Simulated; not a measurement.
# Rb3Mg: from a guess to a relaxed structure, part 2 of 2

Where does this trial cell of Rb3Mg go when cell and atoms are let free?

DFT PBE, scalar-relativistic, plane waves, PAW. Earlier steps stand in the parts before.

**4. Relaxation on the finer mesh**

The end of the coarse run is made exact in the group found at a tolerance of 0.06 Å and reduced to its primitive cell.

Contents of input.yaml:

```yaml
crystal:
  lattice:
    - [7.1378457993, 0.0, 0.0]
    - [-3.5689228997, 6.1815557905, 0.0]
    - [0.0, 0.0, 7.5901587912]
  atoms:
    - { symbol: Rb, position: [0.0, 0.0, 0.5] }
    - { symbol: Rb, position: [0.3333333333, 0.6666666667, 0.0] }
    - { symbol: Rb, position: [0.6666666667, 0.3333333333, 0.0] }
    - { symbol: Mg, position: [0.0, 0.0, 0.0] }
basis:
  ecutwfc: 420
kpoints:
  mp_grid: { grid: [12, 12, 6] }
hamiltonian:
  xc: pbe
scf:
  occupations: { method: gaussian, width: 0.1 }
output:
  forces: true
  stress: true
  eigenvalues: true
relax:
  adjacent_minimum: "off"
  f_tol: 0.01
  max_steps: 80
  cell: { stress_tol: 0.05 }
```

The run is started by

```sh
$ dft run input.yaml --threads 1 --pin off --max-ram 2560MiB --backend cpu --events-out ev --progress --plain --runs-dir out
```

The log of the run, cut to the lines that bear on the results:

```text
Warning: RAYON_NUM_THREADS=1 ignored (pool sized by the plan → 1); use --threads N
[...]
Pseudopotentials: kind: paw
Pseudopotential: Rb, paw, valence charge 9, recommended cutoff 420 eV (normal), Rb.paw
Pseudopotential: Mg, paw, valence charge 10, recommended cutoff 420 eV (normal), Mg.paw
Functional definition: PBE
[...]
Crystal: 4 atoms, lattice volume = 334.901 Å³
Basis set: ecut = 420 eV, 6523 PW (Γ), exchange–correlation on 96×96×108 points (8 copies of the dense FFT grid, shifted against one another)
Bands: 23, of which v1, the nominal top of the filled ones, is band 19 counted from 1 (18 counted from 0)
Symmetry: 24 space group operations
Space group: P6/mmm (ITA 191), of the structure as read, at distance tolerance 6.9e-5 Å
k-points: 76 of 864
[...]
SCF iter   1: F=—  HF=-11724.945732 eV  |F-HF|=—  |Δ(HF+E_count)|=         —  Δρ=6.10e-4  dr2=2.97e-3  ethr=1.77e-3  ⟨swp⟩=7.3  Hψ=8406  notcnv=0
[...]
       -0.000000      -0.002423      -0.000000
       -0.000000      -0.000000      -0.007700
  P = ⅓ Tr σ = -0.0042 GPa (-0.042 kbar)
--- Band table (eV; the first three rows and the last of 76) ---
[... band rows left out ...]
[...]
--- Relaxed structure (3 steps of the walk, 3 accepted, 1 SCFs on fresh bases) ---
  F+E_penalty+E_count = -11724.94792037 eV   max|allowed force component| = 1.052e-16 eV/Å   (the final SCF, on the basis selected at the relaxed cell)
  cell:  # Å, volume = 337.4070 Å³
    - [7.19325435687529, 2.909182066625969e-11, -2.8316038570675114e-20]
    - [-3.596627178462839, 6.229541008922549, 1.4158019285418217e-20]
    - [-3.011037715469781e-20, -2.2874367130716634e-32, 7.529611827790034]
  atoms:
    - { symbol: Rb, position: [-1.4707785317488461e-34, 2.661247777471484e-35, 0.5] }
    - { symbol: Rb, position: [0.33333333333333337, 0.6666666666666667, 1.2772477092989893e-33] }
    - { symbol: Rb, position: [0.6666666666666667, 0.3333333333333333, -1.2774332209255963e-33] }
    - { symbol: Mg, position: [3.939650313320746e-35, -1.629202907631362e-34, 7.24454326306137e-71] }
```

It took 3.3 min on 1 thread of Arm Neoverse N1, shared host; peak memory 0.83 GiB.

Step by step:

| step | energy from step 1 (eV/cell) | largest force component (eV/Å) | pressure (GPa) | volume (Å³) |
| --- | --- | --- | --- | --- |
| 1 | 0.0000 | 0.0000 | 0.02 | 334.90 |
| 2 | -0.0004 | 0.0000 | 0.02 | 335.26 |
| 3 | -0.0017 | 0.0000 | 0.00 | 337.41 |
| 4 | -0.0017 | 0.0000 | 0.00 | 337.41 |

Step 1 is the start. Step 4 repeats the geometry before it on a plane-wave basis chosen anew for that cell, so its energy need not be comparable with the rows above.

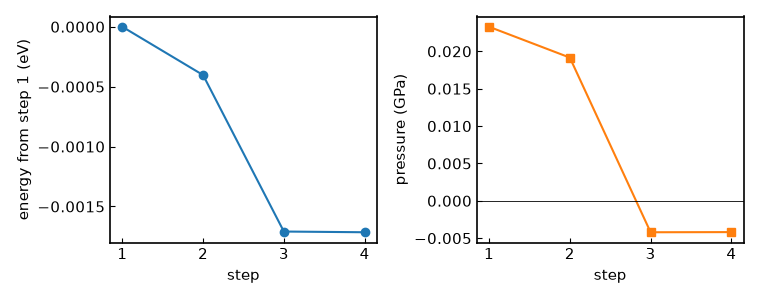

Energy and pressure along the relaxation.

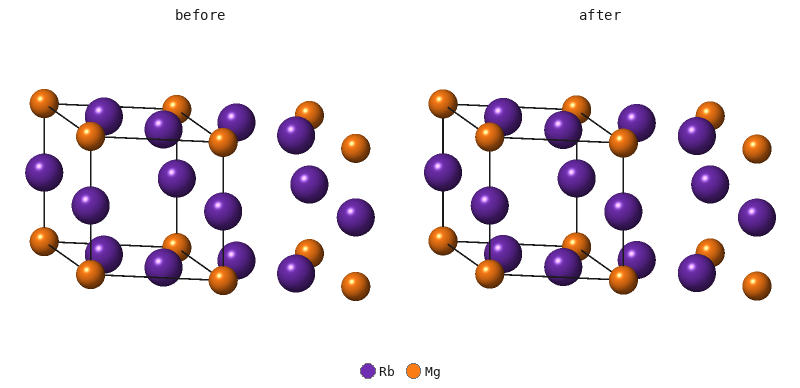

The structure before (left) and after (right) the relaxation, drawn at the same scale. The change is too small to see at this scale.

|  | before | after | change |
| --- | --- | --- | --- |
| a (Å) | 7.138 | 7.193 | +0.8 % |
| b (Å) | 7.138 | 7.193 | +0.8 % |
| c (Å) | 7.590 | 7.530 | -0.8 % |
| volume (Å³/atom) | 83.73 | 84.35 | +0.7 % |
| shortest distance (Å) | 3.795 | 3.765 | -0.8 % |
| space group (0.01 Å) | P6/mmm | P6/mmm | same |

Forces and stress were held to the start's 24 operations: a distortion of lower symmetry was not tested.

**5. Changed: pseudopotentials.kind nc, pseudopotentials.accuracy standard, occupations.method tetrahedron_uncorrected, eigensolver.kind davidson, width left out**

Contents of input.yaml:

```yaml
crystal:
  lattice:
    - [7.1932543569, 0.0, 0.0]
    - [-3.5966271785, 6.2295410089, 0.0]
    - [0.0, 0.0, 7.5296118278]
  atoms:
    - { symbol: Rb, position: [0.0, 0.0, 0.5] }
    - { symbol: Rb, position: [0.3333333333, 0.6666666667, 0.0] }
    - { symbol: Rb, position: [0.6666666667, 0.3333333333, 0.0] }
    - { symbol: Mg, position: [0.0, 0.0, 0.0] }
basis:
  ecutwfc: 420
kpoints:
  mp_grid: { grid: [12, 12, 6] }
hamiltonian:
  xc: pbe
  pseudopotentials: { kind: nc, accuracy: standard }
scf:
  occupations: { method: tetrahedron_uncorrected }
  eigensolver: { kind: davidson }
output:
  forces: true
  eigenvalues: true
  stress: true
```

The run is started by

```sh
$ dft run input.yaml --threads 1 --pin off --max-ram 2560MiB --backend cpu --events-out ev --progress --plain --runs-dir out
```

The log of the run, cut to the lines that bear on the results:

```text
Warning: basis.ecutwfc = 420 eV is below the records' recommended 1142.878222 eV, and the density's cutoff is lower with it unless basis.ecutrho_ratio is high enough to keep the records' density cutoff: compare with a run at a higher cutoff
Warning: RAYON_NUM_THREADS=1 ignored (pool sized by the plan → 1); use --threads N
[...]
Pseudopotentials: kind: nc
Pseudopotential: Rb, nc, valence charge 9, recommended cutoff 630 eV (normal), Rb.nc.paw (PseudoDojo's, or run here from an input of PseudoDojo's; its table is named by hamiltonian.pseudopotentials.accuracy)
Pseudopotential: Mg, nc, valence charge 10, recommended cutoff 1142.878222 eV (normal), Mg.nc.paw (PseudoDojo's, or run here from an input of PseudoDojo's; its table is named by hamiltonian.pseudopotentials.accuracy)
[... 1 set-up line as earlier in the session ...]
[...]
davidson cushion auto → on  (no smearing: the cushion is to keep the highest requested band from converging to the state above it; pin scf.eigensolver.cushion to override)
Crystal: 4 atoms, lattice volume = 337.407 Å³
[...]
[... 1 set-up line as earlier in the session ...]
Space group: P6/mmm (ITA 191), of the structure as read, at distance tolerance 7.0e-5 Å
k-points: 76 of 864
[...]
SCF iter   1: F=—  HF=-3775.910796 eV  |F-HF|=—  |Δ(HF+E_count)|=         —  Δρ=1.30e-1  dr2=1.21e1  ethr=1.00e-1  ⟨swp⟩=9.1  Hψ=6113  notcnv=0
[...]
SCF iter   9: F=-3770.350914 eV  HF=-3770.350914 eV  |F-HF|=2.04e-8  |Δ(HF+E_count)|=   1.10e-8  Δρ=3.56e-6  dr2=7.29e-8  ethr=2.65e-9  ⟨swp⟩=5.1  Hψ=5036  notcnv=0  defer=18
[...]
SCF converged after 9 iterations
Free energy (F): -3770.350914 eV
[...]
E sigma→0 (E₀):  -3770.350914 eV
Fermi energy:    1.622336 eV
[...]
--- Forces (eV/Å), atoms counted from 1 ---
  atom   1  Rb     0.00000000    -0.00000000     0.00000000
  atom   2  Rb     0.00000000     0.00000000     0.00000000
  atom   3  Rb    -0.00000000    -0.00000000     0.00000000
  atom   4  Mg     0.00000000    -0.00000000     0.00000000
[...]
--- Stress (GPa, compression-positive) ---
        0.053496      -0.000000       0.000000
       -0.000000       0.053496       0.000000
        0.000000       0.000000      -0.028088
  P = ⅓ Tr σ = 0.0263 GPa (0.263 kbar)
--- Band table (eV; the first three rows and the last of 76) ---
[... band rows left out ...]
[...]
```

Wall time 60 s (1 thread of Arm Neoverse N1, shared host); peak memory 0.71 GiB.

```tsv
run	ending	energy change	pressure (GPa)	gap (eV)	force (eV/Å)	cycles	time
step 4	converged	-	0.0	0.00	0.00	-	3.3 min
variant	converged	not comparable	0.0	0.00	0.00	9	60 s
```

After a change of potentials the difference of the totals has no physical meaning; pressure, gap, moments and forces, where computed, barely move. The cutoff is far under what these potentials recommend, so these values carry a basis error that can be large.

**6. What came out**

What follows sums up all 2 parts. Changes of volume or cell count from the first structure of part 1.

```
                              quantity                                                                       value
symmetry at the end (tolerance 0.05 Å)                                                space group P6/mmm (No. 191)
                     conventional cell  a = 7.193 Å, b = 7.193 Å, c = 7.530 Å, α = 90.00°, β = 90.00°, γ = 120.00°
                                volume                                                               84.35 Å³/atom
              energy over the elements                                                               +0.23 eV/atom
                       gap on the mesh                                                                none (metal)
```

The space group P6/mmm (No. 191) is kept, and the volume per atom grows by 125.0 % from the first guess. The formation energy is positive, so the separate elements lie lower. No finished test with a distortion of lower symmetry is shown, so the end may be a saddle point.
